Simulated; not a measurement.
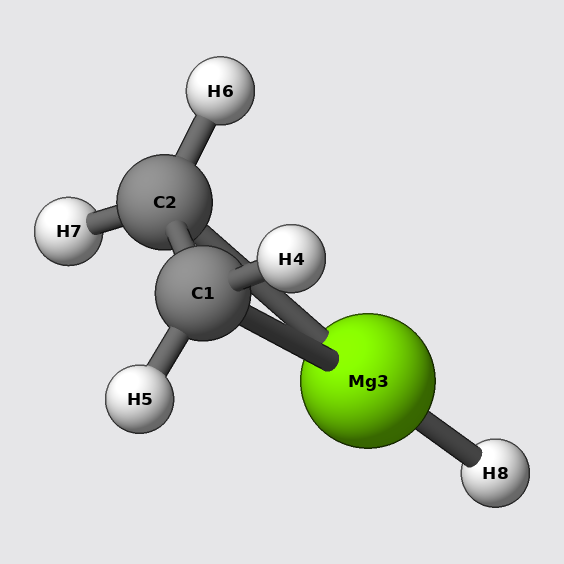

The questions are on Mulliken charges. State: charge +1, singlet. The geometry was computed by an optimisation with PBE0-D4/def2-TZVP. No frequency run is at hand to confirm it as a minimum. Method: RKS PBE0-D4/def2-TZVP.

Which atom carries the highest charge (most positive or least negative)?

Answer. Mg3 (0.61 e).

And the lowest?

Answer. C1, C2 (−0.29 e).

List the Mulliken charges.

| atom | value (e) |
| --- | --- |
| C1 | −0.29 |
| C2 | −0.29 |
| Mg3 | 0.61 |
| H4 | 0.24 |
| H5 | 0.24 |
| H6 | 0.24 |
| H7 | 0.24 |
| H8 | 0.01 |

Mulliken values depend strongly on the basis set and can even reverse the polarity of a bond.

Run time: the PBE0-D4/def2-TZVP run behind this (8 atoms in its input) took 13 s (wall time) on 2 threads of Arm Neoverse V2. The host was shared, so the time is rough. The program was a development build.
